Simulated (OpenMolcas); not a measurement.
# UB98/ANO-XS-VDZ (DKH2, Cholesky decomposition) run of SiH3S (SMILES [SiH3][S])

Aim: the energy along one coordinate of SiH3S. 

The calculation is run with OpenMolcas 26.06.

1 further run of the same task is left out (set aside as unsound or not needed).

### 1 The molecule

The species is SiH3S (5 atoms), meant as a doublet with charge 0. As SMILES, `[SiH3][S]`. The shape is that of a GFN2-xTB optimisation.

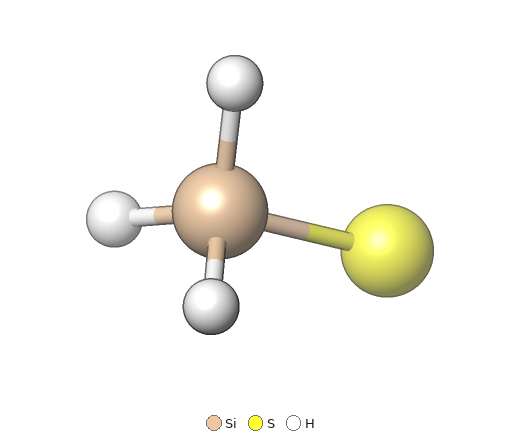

Viewed from a chosen angle; silicon light orange, sulfur yellow, hydrogen white.

### 2 The energy along one coordinate at UB98/ANO-XS-VDZ (DKH2, Cholesky decomposition)

File calc.input:

```
* H3SSi Kohn-Sham DFT
>>> ForEach K in (1, 2, 3, 4, 5, 6, 7)

&GATEWAY
  COORD=$CurrDir/point$K.xyz
  BASIS=ANO-XS-VDZ
  GROUP=NoSym

&SEWARD
  HIGH
  RELATIVISTIC=R02E00

&SCF
  UHF
  SPIN=2
  KSDFT=HYB_GGA_XC_SB98_2C
  PRORBITALS=0
>>> EndDo
```

Started as:

```sh
$ export MOLCAS_MEM=1860
$ pymolcas calc.input > calc.log
```

What it wrote:

```text
--- Start Module: gateway ---
[...]
--- Stop Module: gateway /rc=_RC_ALL_IS_WELL_ ---
[...]
      Basis functions           32
[...]
       Convergence after  21 Iterations
[...]
::    Total KS-DFT energy                            -690.9169128182
[...]
       Convergence after   9 Iterations
[...]
::    Total KS-DFT energy                            -690.9601485753
[...]
       Convergence after   9 Iterations
[...]
::    Total KS-DFT energy                            -690.9983973182
[...]
       Convergence after  11 Iterations
[...]
::    Total KS-DFT energy                            -691.0034846823
[...]
       Convergence after  11 Iterations
[...]
::    Total KS-DFT energy                            -691.0032901001
[...]
--- Start Module: seward ---
[...]
--- Stop Module: seward /rc=_RC_ALL_IS_WELL_ ---
--- Start Module: scf ---
[...]
       Convergence after  10 Iterations
[...]
::    Total KS-DFT energy                            -690.9936802020
[...]
      Total spin, S                                     0.5017020182
[...]
      Total electronic charge=   33.000000
      Total            charge=   -0.000000
[...]
      Dipole Moment (debye):
      Origin of the operator (angstrom)=    0.6572   -0.1183    0.0982
                   X= -2.4868E+00               Y=  4.6169E-01               Z= -3.8044E-01           Total=  2.5578E+00
      Quadrupole Moment (debye*angstrom):
[...]
--- Stop Module: scf /rc=_RC_ALL_IS_WELL_ ---
[...]
```

Wall time 16 s (1 thread of AMD EPYC 9R45 (Zen 5), shared host).

The scan, from its lowest point:

```csv
S2–Si1 (Å),energy (kJ/mol)
1.801,227.3
1.907,113.8
2.013,47.8
2.119,13.4
2.225,0.0
2.331,0.5
2.543,25.7
```

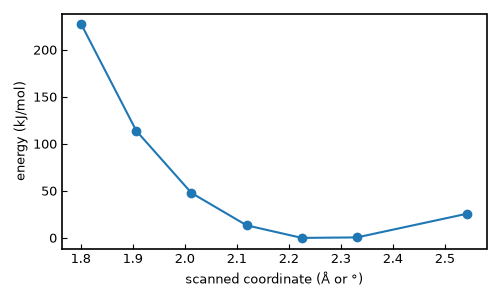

Energy along the scan.

### 3 What came out

At UB98/ANO-XS-VDZ (DKH2, Cholesky decomposition):

```
                 quantity          value
lowest energy of the scan  -691.00348 Eh
```
